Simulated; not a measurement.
```xyz
15

Al    0.0254   -0.1899    0.8162
C     0.7461    1.6993    0.2657
C    -1.9082   -0.2933    0.8648
F     1.0186   -0.8034    1.9950
H     0.8509    0.3869   -0.5099
Si    0.8475   -1.2621   -1.4625
H    -0.0371    2.2864   -0.2155
H     0.8185    1.9836    1.3267
H     1.7133    1.9557   -0.1701
H    -2.3049    0.3044    1.6905
H    -2.3497    0.0820   -0.0618
H    -2.2502   -1.3205    1.0090
H     0.6029   -2.6639   -1.0086
H     2.2648   -1.1735   -1.9105
H    -0.0379   -0.9920   -2.6291
```

A transition-state structure; geometry: PBE0-D4/def2-TZVP.

The calculation used RKS PBE0-D4/def2-TZVPP.

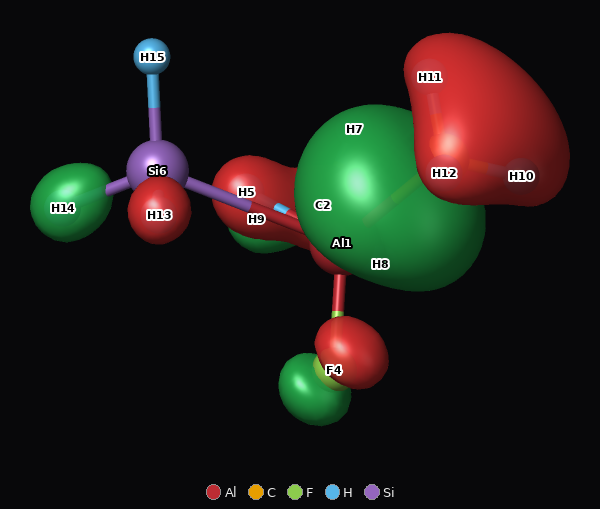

C$_{2}$H$_{10}$AlFSi. The HOMO−1 at ±0.1 Å⁻³ᐟ² (green and red are the two phases), seen from one side.

### Where does this orbital lie, and at what energy?

By Hirshfeld shares it lies mainly on C3 (about 50 %) and Al1 (about 20 %). Its energy is −8.68 eV.

Run time: the PBE0-D4/def2-TZVPP run behind this (15 atoms in its input) took 8.5 s (wall time) on 8 threads of AMD EPYC. Command: `dft run in.yaml --threads 8 --pin off --events-out ev --progress --plain --max-ram 19148MiB`. The host was shared, and the program was a development build.
